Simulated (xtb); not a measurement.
Energy and gradient calculation, with input and output: C₂H₄BO (charge +2)

C₂H₄BO, charge +2, multiplicity 2, computed with GFN0-xTB (xtb 6.7.1).

The geometry is that of the parent species in another charge or spin state. The geometry comes from this level: GFN2-xTB.

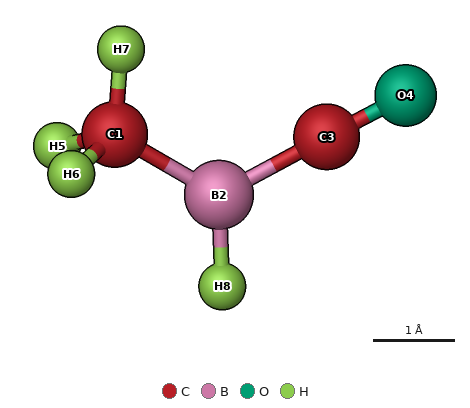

Fig. 1: The structure (ball-and-stick view, seen at a tilt; atoms are numbered from 1 in the order of the input). Bond lengths as drawn: B–C 1.52 to 1.53 Å, B–H 1.17 Å, C–H 1.09 to 1.10 Å and C–O 1.11 Å.

## The input (geom.xyz)
```
8
start
C     -0.484190     0.819690    -0.312530
B     -0.171470    -0.568540     0.253190
C      1.266320    -1.064270     0.355970
O      2.310990    -1.436340     0.438930
H     -1.203580     0.738760    -1.138360
H     -1.082760     1.395270     0.406620
H      0.356630     1.425990    -0.634940
H     -0.991930    -1.310570     0.631130
```

## File .CHRG
```
2
```

## File .UHF
```
1
```

Machine: 1 thread of Intel Xeon @ 2.50GHz (Skylake/Cascade Lake), 64 GiB of memory available, shared host.

Run as:
```bash
xtb geom.xyz --gfn 0 --grad --parallel 1 > geom.out
```

## The program's output
```
* xtb version 6.7.1
   ID    Z sym.   atoms
    1    6 C      1, 3
    2    5 B      2
    3    8 O      4
    4    1 H      5-8

           -------------------------------------------------
          |                Calculation Setup                |
           -------------------------------------------------

          program call               : xtb geom.xyz --gfn 0 --grad --parallel 1
          coordinate file            : geom.xyz
          omp threads                :                     1

           -------------------------------------------------
          |                 G F N 0 - x T B                 |
           -------------------------------------------------

      * Hamiltonian:
        H0-scaling (s, p, d)           2.000000    2.486800    2.270000
        zeta-weighting                 1.000000
      * Dispersion:
        s8                             2.850000
        a1                             0.800000
        a2                             4.600000
        s9                             0.000000
      * Repulsion:
        kExp                           1.500000
        rExp                           1.000000
      * Coulomb:
        alpha                          0.000000
        third order                    atomic
        anisotropic                    false
      * Polar bond correction:
        rad-shift                      0.053700
        strength                      -0.012900
        en-exp                         3.484700
        en-scale                       0.509700

          ...................................................
          :                      SETUP                      :
          :.................................................:
          :  # basis functions                  24          :
          :  # atomic orbitals                  24          :
          :  # shells                           16          :
          :  # electrons                        19          :
          :  electronic temp.          300.0000000     K    :
          :  accuracy                    1.0000000          :
          :  -> integral cutoff          0.2500000E+02      :
          :  -> integral neglect         0.1000000E-07      :
          ...................................................
  Checking positiv definite overlap ...  done.

         #    Occupation            Energy/Eh            Energy/eV
      -------------------------------------------------------------
         1        2.0000           -0.7133109             -19.4102
       ...           ...                  ...                  ...
         4        2.0000           -0.5418927             -14.7457
         5        2.0000           -0.5238555             -14.2548
         6        2.0000           -0.5217071             -14.1964
         7        2.0000           -0.5070162             -13.7966
         8        2.0000           -0.5057524             -13.7622
         9        1.9989           -0.4712105             -12.8223
        10        1.0011           -0.4581817             -12.4678 (HOMO)
        11                         -0.3030851              -8.2474 (LUMO)
        12                         -0.2450272              -6.6675
        13                         -0.1709613              -4.6521
        14                         -0.1530464              -4.1646
        15                         -0.1044421              -2.8420
       ...                                ...                  ...
        24                          0.7747383              21.0817
      -------------------------------------------------------------
                  HL-Gap            0.1550966 Eh            4.2204 eV
             Fermi-level            0.0000000 Eh            0.0000 eV

 EHT (total)                   0 d,  0 h,  0 min,  0.001 sec
 EHT setup                      ...        0 min,  0.000 sec (  2.948%)
 Coordination number            ...        0 min,  0.000 sec (  1.506%)
 EEQ model density              ...        0 min,  0.000 sec (  1.917%)
 D4 Dispersion                  ...        0 min,  0.000 sec (  7.194%)
 Integral evaluation            ...        0 min,  0.000 sec ( 27.931%)
 Cholesky factorization         ...        0 min,  0.000 sec (  0.939%)
 Zeroth order Hamiltonian       ...        0 min,  0.000 sec ( 11.306%)
 Gradient calculation           ...        0 min,  0.001 sec ( 40.318%)

         :::::::::::::::::::::::::::::::::::::::::::::::::::::
         ::                     SUMMARY                     ::
         :::::::::::::::::::::::::::::::::::::::::::::::::::::
         :: total energy              -7.207732781846 Eh    ::
         :: gradient norm              0.138668294895 Eh/a0 ::
         :: HOMO-LUMO gap              4.220392253582 eV    ::
         ::.................................................::
         :: H0 energy                -10.434451787520 Eh    ::
         :: repulsion energy           0.176535951709 Eh    ::
         :: electrostat energy         3.087272604916 Eh    ::
         :: -> Gsolv                   0.000000000000 Eh    ::
         ::    -> Gsasa                0.000000000000 Eh    ::
         ::    -> Gshift               0.000000000000 Eh    ::
         :: dispersion energy         -0.000905891252 Eh    ::
         :: short-range corr.         -0.036183659699 Eh    ::
         :: add. restraining           0.000000000000 Eh    ::
         :: total charge               2.000000000000 e     ::
         :::::::::::::::::::::::::::::::::::::::::::::::::::::

           -------------------------------------------------
          |                Property Printout                |
           -------------------------------------------------

    * Orbital Energies and Occupations

         #    Occupation            Energy/Eh            Energy/eV
      -------------------------------------------------------------
         1        2.0000           -0.7133109             -19.4102
         2        2.0000           -0.6246403             -16.9973
         3        2.0000           -0.5787485             -15.7485
         4        2.0000           -0.5418927             -14.7457
         5        2.0000           -0.5238555             -14.2548
         6        2.0000           -0.5217071             -14.1964
         7        2.0000           -0.5070162             -13.7966
         8        2.0000           -0.5057524             -13.7622
         9        1.9989           -0.4712105             -12.8223
        10        1.0011           -0.4581817             -12.4678 (HOMO)
        11                         -0.3030851              -8.2474 (LUMO)
        12                         -0.2450272              -6.6675
        13                         -0.1709613              -4.6521
        14                         -0.1530464              -4.1646
        15                         -0.1044421              -2.8420
        16                         -0.0891447              -2.4258
        17                         -0.0866391              -2.3576
        18                          0.0449046               1.2219
        19                          0.1324777               3.6049
        20                          0.1951925               5.3115
        21                          0.2893955               7.8749
       ...                                ...                  ...
        24                          0.7747383              21.0817
      -------------------------------------------------------------
                  HL-Gap            0.1550966 Eh            4.2204 eV
             Fermi-level            0.0000000 Eh            0.0000 eV

     #   Z          covCN         q      C6AA      α(0)
     1   6 C        3.676    -0.352    31.558     8.140
     2   5 B        2.747    -0.005    36.778     9.896
     3   6 C        1.760     0.597    19.801     7.187
     4   8 O        0.856     0.090    13.914     5.005
     5   1 H        0.923     0.421     0.441     1.038
     6   1 H        0.923     0.420     0.441     1.038
     7   1 H        0.925     0.422     0.438     1.035
     8   1 H        0.939     0.407     0.464     1.065

 Mol. C6AA /au·bohr⁶  :        504.513356
 Mol. C8AA /au·bohr⁸  :      13949.305380
 Mol. α(0) /au        :         34.403479

Wiberg/Mayer (AO) data.
largest (>0.10) Wiberg bond orders for each atom

 ---------------------------------------------------------------------------
     #   Z sym  total        # sym  WBO       # sym  WBO       # sym  WBO
 ---------------------------------------------------------------------------
     1   6 C    3.901 --     7 H    0.979     5 H    0.946     6 H    0.946
                             2 B    0.807     3 C    0.114     4 O    0.108
     2   5 B    2.562 --     8 H    0.878     1 C    0.807     3 C    0.694
                             4 O    0.124
     3   6 C    3.674 --     4 O    2.853     2 B    0.694     1 C    0.114
     4   8 O    3.115 --     3 C    2.853     2 B    0.124     1 C    0.108
     5   1 H    0.988 --     1 C    0.946
     6   1 H    0.988 --     1 C    0.946
     7   1 H    0.984 --     1 C    0.979
     8   1 H    0.907 --     2 B    0.878
 ---------------------------------------------------------------------------

Topologies differ in total number of bonds
Writing topology from bond orders to xtbtopo.mol

 dipole moment from electron density (au)
     X       Y       Z
   3.9810  -2.9807   0.9668  total (Debye):   12.877

           -------------------------------------------------
          | TOTAL ENERGY               -7.207732781846 Eh   |
          | GRADIENT NORM               0.138668294895 Eh/α |
          | HOMO-LUMO GAP               4.220392253582 eV   |
           -------------------------------------------------

------------------------------------------------------------------------
------------------------------------------------------------------------
 total:
 *  cpu-time:     0 d,  0 h,  0 min,  0.011 sec
 * ratio c/w:     1.000 speedup
 SCF:
 *  cpu-time:     0 d,  0 h,  0 min,  0.002 sec
 * ratio c/w:     1.000 speedup
```

## Standard error
```
normal termination of xtb
```

## Key numbers

- outcome: converged
- electrons treated: 19
- total energy: −7.207733 hartree
- dispersion energy: −0.000906 hartree
- basis functions: 24
- largest force: 5.064 eV/Å
- peak memory: 0.071 GiB
